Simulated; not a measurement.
**One shape, several levels: H3O+ (oxonium)**

Wanted: a comparison of 6 runs (UHF/3-21G, B2PLYP/3-21G, B3LYP/3-21G, UPBE0/3-21G, UMP2/3-21G, UCCSD(T)/3-21G) of H3O+ (oxonium). 

Program for the calculation: unnamed code.

## (1) The molecule

The species is H3O+ (4 atoms), meant as a singlet with charge +1. As SMILES, `[OH3+]`. The H4–O1 distance was set to 1.223 Å, away from the relaxed value.

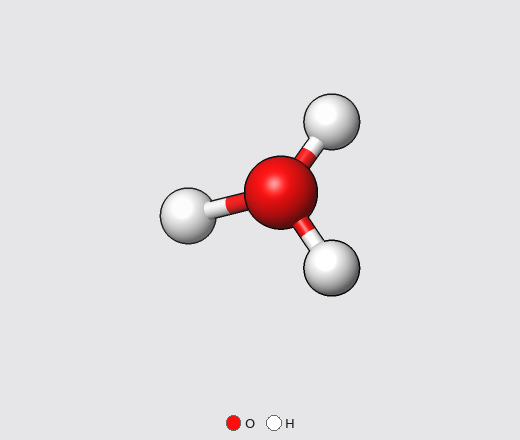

The structure, seen from a chosen angle (oxygen red, hydrogen white).

## (2) A single-point energy at UHF/3-21G (run 1)

Input file run.yaml:

```yaml
crystal:
  periodic: [false, false, false]
  atoms:
    - {symbol: O, position_ang: [0.225491, 0.052472, -0.267175]}
    - {symbol: H, position_ang: [0.262581, 1.027612, -0.199275]}
    - {symbol: H, position_ang: [-0.365369, -0.259118, -0.981795]}
    - {symbol: H, position_ang: [0.007860, -0.493450, 0.805020]}
basis:
  gaussian:
    orbitals: 3-21G.json
total_charge: 1
magnetization:
  spin_polarized: true
hamiltonian:
  xc: hf
accuracy: high
```

The basis set 3-21G is read from a file made from the Basis Set Exchange's data (not shown).

Run with:

```sh
$ dft run run.yaml --threads 1 --pin off --max-ram 3480MiB --events-out events.jsonl --progress --plain --runs-dir runs
```

The log of the run:

```text
Warning: RAYON_NUM_THREADS=1 ignored (pool sized by the plan → 1); use --threads N
Functional definition: HF
  name "HF"
  exchange = exact_x
  correlation = 0
233 factors; integrals over basis functions are off by at most 4.5e-9 eV
mean field evaluation 1: about -2059.5133 eV, gradient 3.9e1 eV
mean field evaluation 2: about -2059.5102 eV, gradient 3.9e1 eV
mean field evaluation 4: about -2064.1052 eV, gradient 1.0e0 eV
mean field evaluation 8: about -2064.1094 eV, gradient 5.3e-4 eV
mean field -2064.10938845 eV, -75.8546209219 hartree, gradient 2.4e-8 eV, S^2 0.000000; 0 other end points of the search recorded, 0 dependent functions left out
reference -2064.10938845 eV, -75.8546209219 hartree; 5, 5 occupied and 10, 10 virtual orbitals, 233 factors
Total energy: -2064.10938845 eV, -75.8546209219 hartree
```

Wall time 0.04 s (1 thread of Arm Neoverse V2, shared host).

## (3) A single-point energy at B2PLYP/3-21G (run 2)

Input file in.yaml:

```yaml
crystal:
  periodic: [false, false, false]
  atoms:
    - {symbol: O, position_ang: [0.225491, 0.052472, -0.267175]}
    - {symbol: H, position_ang: [0.262581, 1.027612, -0.199275]}
    - {symbol: H, position_ang: [-0.365369, -0.259118, -0.981795]}
    - {symbol: H, position_ang: [0.007860, -0.493450, 0.805020]}
basis:
  gaussian: {orbitals: 3-21G.json}
hamiltonian: {xc: {name: B2PLYP}}
total_charge: 1
accuracy: high
correlation: {frozen_orbitals: {H: 0, O: 1}}
```

The basis set 3-21G is read from a file made from the Basis Set Exchange's data (not shown).

Run with:

```sh
$ dft run in.yaml --threads 1 --pin off --max-ram 3480MiB --events-out events.jsonl --progress --plain --runs-dir runs
```

The log of the run:

```text
Warning: RAYON_NUM_THREADS=1 ignored (pool sized by the plan → 1); use --threads N
Functional definition: B2PLYP
  name "B2PLYP"
  parameter a = 0.53
  parameter c = 0.27
  exchange = (1 - a)*b88_x + a*exact_x
  correlation = (1 - c)*lyp_c + c*(mp2_os + mp2_ss)
233 factors; integrals over basis functions are off by at most 4.5e-9 eV
mean field evaluation 1: about -2063.1977 eV, gradient 7.3e1 eV
mean field evaluation 2: about -2063.1894 eV, gradient 7.3e1 eV
mean field evaluation 4: about -2071.2725 eV, gradient 1.6e0 eV
mean field evaluation 8: about -2071.2726 eV, gradient 4.1e-2 eV
mean field evaluation 16: about -2071.2726 eV, gradient 8.5e-7 eV
mean field -2071.27262909 eV, -76.1178651599 hartree, gradient 7.4e-8 eV, S^2 0.000000; 0 other end points of the search recorded, 0 dependent functions left out
1 core orbitals not correlated: weight in the atoms' cores, before any rotation towards them, 1.000 or more for the frozen orbitals, at most 0.000 for the correlated occupied ones
reference -2071.27264091 eV, -76.1178655944 hartree; 4, 4 occupied and 10, 10 virtual orbitals, 233 factors
second order -4.45745586 eV of doubles, -0.00000000 eV of singles
Total energy: -2072.47615399 eV, -76.1620938845 hartree
```

Run time: 0.52 s. Hardware: 1 thread of Arm Neoverse V2, shared host.

## (4) A single-point energy at B3LYP/3-21G (run 3)

Input file molecule.yaml:

```yaml
crystal:
  periodic: [false, false, false]
  atoms:
    - symbol: O
      position_ang: [0.225491, 0.052472, -0.267175]
    - symbol: H
      position_ang: [0.262581, 1.027612, -0.199275]
    - symbol: H
      position_ang: [-0.365369, -0.259118, -0.981795]
    - symbol: H
      position_ang: [0.007860, -0.493450, 0.805020]
basis:
  gaussian: {orbitals: 3-21G.json}
total_charge: 1
hamiltonian: {xc: {name: B3LYP}}
accuracy: high
```

The basis set 3-21G is read from a file made from the Basis Set Exchange's data (not shown).

Run with:

```sh
$ dft run molecule.yaml --threads 1 --pin off --max-ram 3480MiB --events-out events.jsonl --progress --plain --runs-dir runs
```

The log of the run:

```text
Warning: RAYON_NUM_THREADS=1 ignored (pool sized by the plan → 1); use --threads N
Functional definition: B3LYP
  name "B3LYP"
  parameter a0 = 0.2
  parameter ax = 0.72
  parameter ac = 0.81
  exchange = (1 - a0 - ax)*slater_x + ax*b88_x + a0*exact_x
  correlation = (1 - ac)*vwn_rpa_c + ac*lyp_c
233 factors; integrals over basis functions are off by at most 4.5e-9 eV
mean field evaluation 1: about -2062.9276 eV, gradient 9.0e1 eV
mean field evaluation 2: about -2051.2402 eV, gradient 1.1e2 eV
mean field evaluation 4: about -2074.9639 eV, gradient 4.9e-1 eV
mean field evaluation 8: about -2074.9567 eV, gradient 3.5e-3 eV
mean field evaluation 16: about -2074.9567 eV, gradient 1.8e-8 eV
mean field -2074.95665086 eV, -76.2532504629 hartree, gradient 1.7e-8 eV, S^2 0.000000; 0 other end points of the search recorded, 0 dependent functions left out
reference -2074.95666953 eV, -76.2532511490 hartree; 5, 5 occupied and 10, 10 virtual orbitals, 233 factors
Total energy: -2074.95666953 eV, -76.2532511490 hartree
```

It took 0.42 s on 1 thread of Arm Neoverse V2, shared host.

Runs 4 to 5 aren't shown in full; the table further down has their settings and results.

## (5) A single-point energy at UCCSD(T)/3-21G (run 6)

run.yaml: that of step 2 with these lines changed.

```diff
@@ -13,4 +13,7 @@
   spin_polarized: true
-hamiltonian:
-  xc: hf
+correlation:
+  method: ccsd_t
+  frozen_orbitals: {H: 0, O: 1}
 accuracy: high
+scf:
+  omitted_lower_state_checks: [cluster_reference, increment]
```

The basis set 3-21G is read from a file made from the Basis Set Exchange's data (not shown).

Run with:

```sh
$ dft run run.yaml --threads 1 --pin off --max-ram 3480MiB --events-out events.jsonl --progress --plain --runs-dir runs
```

The log of the run:

```text
Warning: RAYON_NUM_THREADS=1 ignored (pool sized by the plan → 1); use --threads N
[... 11 lines left out ...]
1 core orbitals not correlated: weight in the atoms' cores, before any rotation towards them, 1.000 or more for the frozen orbitals, at most 0.000 for the correlated occupied ones
[... 22 lines left out ...]
Total energy: -2068.01680048 eV, -75.9982156655 hartree
Checks for a lower state left out: cluster_reference, increment
```

Wall time 0.12 s (1 thread of Arm Neoverse V2, shared host).

## (6) All runs side by side

```
run           level  frozen core orbitals  energy (Eh)  wall time
  1       UHF/3-21G                     –   -75.854621     0.04 s
  2    B2PLYP/3-21G                     1   -76.162094     0.52 s
  3     B3LYP/3-21G                     –   -76.253251     0.42 s
  4     UPBE0/3-21G                     –   -76.171029     0.62 s
  5      UMP2/3-21G                     1   -75.988162     0.06 s
  6  UCCSD(T)/3-21G                     1   -75.998216     0.12 s
```

## (7) Summary of results

| quantity | value |
| --- | --- |
| run 6: total energy | -75.99822 Eh |
| run 6: correlation energy (1 core orbital frozen) | -143.6 mEh |
| run 6: (T) correction | -1.81 mEh |
| run 6: T1 diagnostic | 0.010 |

What this shows: Below the UHF energy at the same shape and in the same basis (3-21G): UMP2 -133.5 mEh; UCCSD(T) -143.6 mEh. Totals of different functionals can't be ranked against each other. All runs together took 1.8 s, the longest 0.62 s.
